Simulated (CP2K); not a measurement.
**PM6 run of C2H6BFO (SMILES COB(C)F)**

Aim: the vertical singlet–triplet gap of C2H6BFO at PM6, from 2 runs. 

The calculation is run with CP2K 2026.2.

7 further runs of the same task are left out: 3 that didn't finish, 4 set aside as unsound or not needed. Runs told in other sessions of the task aren't counted.

## 1. The molecule

C2H6BFO: 11 atoms, total charge 0, spin state singlet. SMILES: `COB(C)F`. The coordinates come from a PBE0-D4/def2-TZVP relaxation. This is one conformer, not always the lowest.

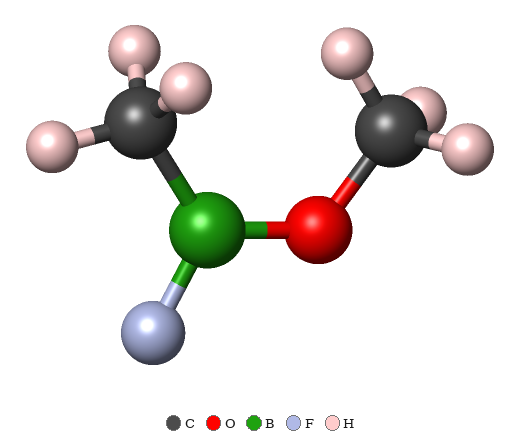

The structure, seen from a chosen angle (carbon dark grey, oxygen red, boron green, fluorine light blue, hydrogen pink).

## 2. A single-point energy at PM6

Input file qs.inp:

```
&GLOBAL
    PROJECT qs
    RUN_TYPE ENERGY
    PRINT_LEVEL MEDIUM
&END GLOBAL

&FORCE_EVAL
    METHOD QUICKSTEP
    &DFT
        CHARGE 0
        MULTIPLICITY 1
        ! Quickstep
        &QS
            METHOD PM6
            EPS_DEFAULT 1.0E-10
            &SE
                &COULOMB
                    CUTOFF [angstrom] 50
                    RC_RANGE [angstrom] 0
                &END COULOMB
                &EXCHANGE
                    CUTOFF [angstrom] 50
                    RC_RANGE [angstrom] 0
                &END EXCHANGE
            &END SE
        &END QS
        ! no periodic images
        &POISSON
            PERIODIC NONE
            POISSON_SOLVER ANALYTIC
        &END POISSON
        &SCF
            SCF_GUESS ATOMIC
            EPS_SCF 1.0E-06
            MAX_SCF 150
            &DIAGONALIZATION
                ALGORITHM STANDARD
            &END DIAGONALIZATION
            &MIXING
                METHOD DIRECT_P_MIXING
                ALPHA 0.4
            &END MIXING
        &END SCF
        ! extra output
        &PRINT
            &MOMENTS
                PERIODIC F
                REFERENCE COM
                MAX_MOMENT 1
            &END MOMENTS
            &MO ON
                ENERGIES T
                OCCUPATION_NUMBERS T
                NDIGITS 6
                &EACH
                    QS_SCF 0
                &END EACH
                ADD_LAST NUMERIC
            &END MO
            &HIRSHFELD OFF
            &END HIRSHFELD
        &END PRINT
    &END DFT
    &SUBSYS
        &CELL
            ABC [angstrom] 14.2 12.9 12.6
            PERIODIC NONE
        &END CELL
        &COORD
            C      5.891450     7.362100     6.653050
            O      7.014850     7.878800     5.979250
            B      8.074450     7.133700     5.605650
            C      8.249050     5.593100     5.843950
            F      9.035050     7.816200     4.978550
            H      5.797350     7.858100     7.621450
            H      4.996750     7.575300     6.064550
            H      5.961850     6.283300     6.812650
            H      8.203450     5.344000     6.908550
            H      9.203250     5.238200     5.454450
            H      7.452150     5.021200     5.358550
        &END COORD
    &END SUBSYS
&END FORCE_EVAL
```

Command:

```
$ OMP_NUM_THREADS=1 cp2k.psmp -i qs.inp -o qs.out
```

Output:

```text
CP2K| version string:                                       CP2K version 2026.2
[...]
 GLOBAL| Method name                                                        CP2K
[...]
 GLOBAL| Run type                                                         ENERGY
[...]
                             - Atoms:                                         11
[...]
                             - Spherical basis functions:                     26
[...]
 Number of electrons:                                                         30
[...]
     1 P_Mix/Diag. 0.40E+00    0.0     0.80912672       -35.0274257766 -3.50E+01
[...]
    17 DIIS/Diag.  0.14E-06    0.0     0.00000031       -42.1805926230 -3.81E-12
  *** SCF run converged in    17 steps ***
  Core-core repulsion energy [eV]:                           2201.18369110312233
  Core Hamiltonian energy [eV]:                             -1898.24276812254197
  Two-electron integral energy [eV]:                        -2901.46644028480614
  Electronic energy [eV]:                                   -3348.97598826494504
  Total energy [eV]:                                        -1147.79229716182272
  Atomic reference energy [eV]:                              1140.36989347611529
  Heat of formation [kcal/mol]:                              -171.16470878326564
[...]
 SE_DIPOLE| Moment [Debye]          2.30368210       2.22781241      -1.62372768
 SE_DIPOLE| Derivative [a.u.]       0.00000000       0.00000000       0.00000000
 ENERGY| Total FORCE_EVAL ( QS ) energy [hartree]            -42.180592623012600
[...]
```

Wall time 0.22 s (1 thread of Arm Neoverse V2, shared host).

## 3. The triplet, same level

Input file mol.inp:

```
&GLOBAL
   PROJECT mol
   RUN_TYPE ENERGY
   PRINT_LEVEL MEDIUM
&END GLOBAL

&FORCE_EVAL
   METHOD QUICKSTEP
   &DFT
      CHARGE 0
      MULTIPLICITY 3
      LSD T
      &QS
         METHOD PM6
         EPS_DEFAULT 1.0E-10
         &SE
            &COULOMB
               CUTOFF [angstrom] 50
               RC_RANGE [angstrom] 0
            &END COULOMB
            &EXCHANGE
               CUTOFF [angstrom] 50
               RC_RANGE [angstrom] 0
            &END EXCHANGE
         &END SE
      &END QS
      &POISSON
         PERIODIC NONE
         POISSON_SOLVER ANALYTIC
      &END POISSON
      &SCF
         SCF_GUESS ATOMIC
         EPS_SCF 1.0E-06
         MAX_SCF 150
         &DIAGONALIZATION
            ALGORITHM STANDARD
         &END DIAGONALIZATION
         &MIXING
            METHOD DIRECT_P_MIXING
            ALPHA 0.4
         &END MIXING
      &END SCF
      # extra output
      &PRINT
         &MOMENTS
            PERIODIC F
            REFERENCE COM
            MAX_MOMENT 1
         &END MOMENTS
         &MO ON
            ENERGIES T
            OCCUPATION_NUMBERS T
            NDIGITS 6
            &EACH
               QS_SCF 0
            &END EACH
            ADD_LAST NUMERIC
         &END MO
         &HIRSHFELD OFF
         &END HIRSHFELD
      &END PRINT
   &END DFT
   # structure
   &SUBSYS
      # box in angstrom
      &CELL
         ABC [angstrom] 14.2 12.9 12.6
         PERIODIC NONE
      &END CELL
      &COORD
         C      5.891450     7.362100     6.653050
         O      7.014850     7.878800     5.979250
         B      8.074450     7.133700     5.605650
         C      8.249050     5.593100     5.843950
         F      9.035050     7.816200     4.978550
         H      5.797350     7.858100     7.621450
         H      4.996750     7.575300     6.064550
         H      5.961850     6.283300     6.812650
         H      8.203450     5.344000     6.908550
         H      9.203250     5.238200     5.454450
         H      7.452150     5.021200     5.358550
      &END COORD
   &END SUBSYS
&END FORCE_EVAL
```

Command:

```
$ OMP_NUM_THREADS=1 cp2k.psmp -i mol.inp > mol.out 2>&1
```

Output:

```text
CP2K| version string:                                       CP2K version 2026.2
[...]
 GLOBAL| Method name                                                        CP2K
[...]
 GLOBAL| Run type                                                         ENERGY
[...]
                             - Atoms:                                         11
[...]
                             - Spherical basis functions:                     26
[...]
 Number of electrons:                                                         16
[...]
     1 P_Mix/Diag. 0.40E+00    0.0     0.48753878       -35.0274257766 -3.50E+01
[...]
    32 DIIS/Diag.  0.46E-05    0.0     0.00000084       -41.9964994814 -2.74E-10
  *** SCF run converged in    32 steps ***
  Core-core repulsion energy [eV]:                           2201.18369110312233
  Core Hamiltonian energy [eV]:                             -1883.47252948065807
  Two-electron integral energy [eV]:                        -2920.98805928535421
  Electronic energy [eV]:                                   -3343.96655912333517
  Total energy [eV]:                                        -1142.78286802021285
  Atomic reference energy [eV]:                              1140.36989347611529
  Heat of formation [kcal/mol]:                               -55.64451930001928
[...]
 SE_DIPOLE| Moment [Debye]          1.48842775       2.51855460      -1.25770300
 SE_DIPOLE| Derivative [a.u.]       0.00000000       0.00000000       0.00000000
 ENERGY| Total FORCE_EVAL ( QS ) energy [hartree]            -41.996499481406246
[...]
```

It took 0.26 s on 1 thread of Arm Neoverse V2, shared host.

## 4. Summary of results

At PM6:

| quantity | value |
| --- | --- |
| singlet: total energy | -42.18059 Eh |
| singlet: dipole moment | 3.59 D |
| singlet: HOMO energy | -11.17 eV |
| singlet: heat of formation | -171.2 kcal/mol |
| triplet: total energy | -41.99650 Eh |
| triplet: dipole moment | 3.18 D |
| triplet: HOMO energy (highest over α and β) | -6.64 eV |
| triplet: heat of formation | -55.6 kcal/mol |
| vertical energy of the triplet above the singlet | 5.009 eV |

At this shape the triplet lies 5.01 eV (483 kJ/mol) above the singlet.
